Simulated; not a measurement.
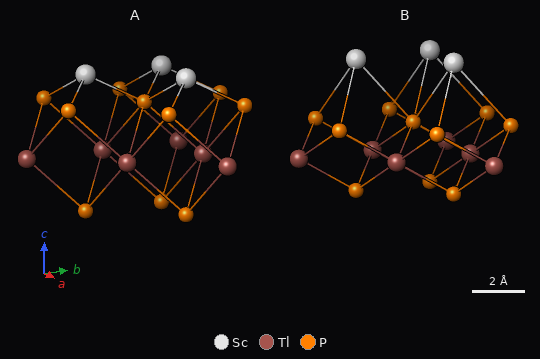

Two geometries of solid ScTlP2 (built on the KCrO2-194 type type), drawn at one scale. One is the start of a relaxation, the other its converged end. A ball-and-stick model of the atoms within 5.0 Å of the atom that moves most (axes of the cell of the calculation), seen slightly off an axis.

Level of theory: DFT, PBEsol, plane waves, PAW. Set-up: plane-wave cutoff 420 eV; k-point mesh 6 × 6 × 2; occupations fermi dirac; smearing width 0.03 eV; no spin polarisation; cell and atoms relaxed; force threshold 0.01 eV/Å; at most 120 steps.

> Which of the two is the end point?

Structure A is the relaxed one. The largest moves relative to the cell, 1.01 Å, are those of P atoms. Tl and Sc stay in place. Cell: a = b 3.979 → 4.091 Å (+2.8 %), c 15.424 → 13.023 Å (−15.6 %). Volume −10.8 %. Near-neighbour distances that change, for instance: P–Sc 3.426 → 2.623 Å, P–Tl 2.646 → 3.170 Å. Bond angles that change, for instance: Sc–P–Sc 71.0° → 102.5°. The space group stays P6_3/mmc (No. 194). After 10 accepted moves (13 points after the start) the energy has fallen by 1115 meV per atom. The largest force component goes from 2.7 to 0.0068 eV/Å. The pressure goes from −5.66 to 0.01 GPa. The line search rejected the trial step at point 8 of the run. At 2 points the geometry stayed and the basis and grid were re-selected for the new cell (energy shift of 0.1 meV per atom at most each time). Cost: 22 s on 4 threads of Arm Neoverse V2, with other jobs on the host, peak memory 0.64 GiB.
